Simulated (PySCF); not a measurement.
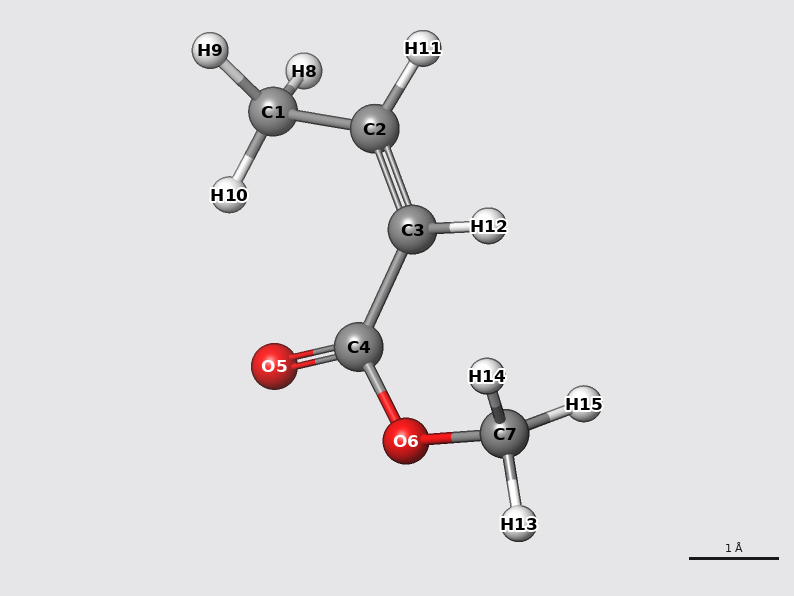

Orthographic view with a scale bar. Geometry: an end point of a reaction path computed with GFN2-xTB.

Reconstruct the coordinates (Å) as seen: x to the right, y up, z towards the viewer, origin at the mean of the atomic positions.

```xyz
15
C5H8O2
C   -1.32   1.72  -1.36
C   -0.17   1.52  -0.44
C    0.26   0.38   0.11
C   -0.35  -0.94  -0.10
O   -1.30  -1.16  -0.81
O    0.18  -2.01   0.54
C    1.29  -1.92   1.40
H   -0.97   2.18  -2.29
H   -2.03   2.41  -0.91
H   -1.81   0.78  -1.58
H    0.37   2.43  -0.20
H    1.11   0.43   0.76
H    1.46  -2.94   1.76
H    1.10  -1.27   2.26
H    2.19  -1.59   0.87
```

The PBE0/pcSseg-1 NMR shielding run behind this (15 atoms in its input) took 11 s of wall time on one thread of Intel Xeon 6975P-C, with a peak memory of 0.79 GiB. The host was shared with other jobs.
